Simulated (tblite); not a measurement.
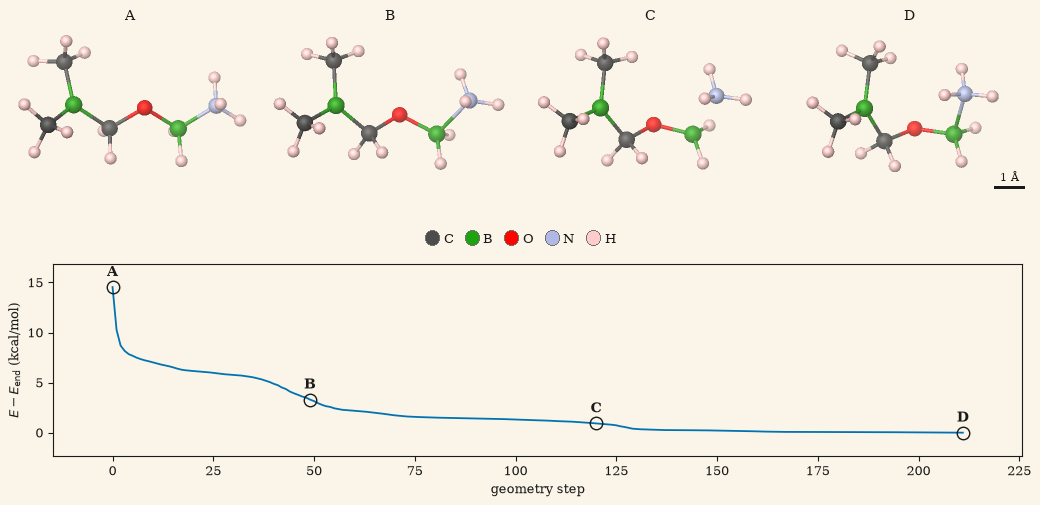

Frames of a relaxation of C₃H₁₃B₂NO, marked on the history of the run. Style: ball-and-stick. Shown from a free direction.

Method: GFN2-xTB geometry optimisation, gas phase in tblite 0.8.0. 

### What happens along the run?

The energy falls by 14.5 kcal/mol in 211 geometry steps. The largest move after the best rigid fit is that of an H atom, 1.93 Å. By element the largest moves are H 1.93 Å, O 1.65 Å, N 1.20 Å, C 0.89 Å, B 0.52 Å. Among the contacts that change: B–N 1.540 → 1.812 Å, B–O 1.486 → 1.395 Å, H–N 1.046 → 1.012 Å, C–H 1.122 → 1.090 Å. Among the angles between lasting bonds that change: C–O–B 109.9° → 119.7°, N–B–H 108.5° → 100.4°, B–C–O 109.0° → 117.1°. Among other motions, groups turn about B–O by about 100°, C–O by about 85°, B–C by about 45°. From step 0 to 49: an H atom moves most (1.00 Å), energy −11.2 kcal/mol. From step 49 to 120: an H atom moves most (0.73 Å), energy −2.38 kcal/mol. From step 120 to 211: an H atom moves most (0.70 Å), energy −0.92 kcal/mol.

```
step  E − E(0), kcal/mol
   0                0.00
   1               -4.30
   2               -5.84
   3               -6.37
   4               -6.70
   5               -6.87
   6               -7.06
   7               -7.20
   8               -7.32
   9               -7.41
  10               -7.52
  21               -8.42
  31               -8.80
  42              -10.03
  52              -11.77
  63              -12.46
  73              -12.92
  84              -13.07
  95              -13.16
 105              -13.30
 116              -13.49
 126              -13.90
 137              -14.28
 148              -14.31
 158              -14.39
 169              -14.47
 179              -14.48
 190              -14.49
 200              -14.51
 211              -14.54
```

Time and hardware: the GFN2-xTB geometry optimisation behind this (20 atoms in its input) needed 1.3 s on one thread of Arm Neoverse V1, with a peak memory of 0.18 GiB. The host was shared, so the time is rough.
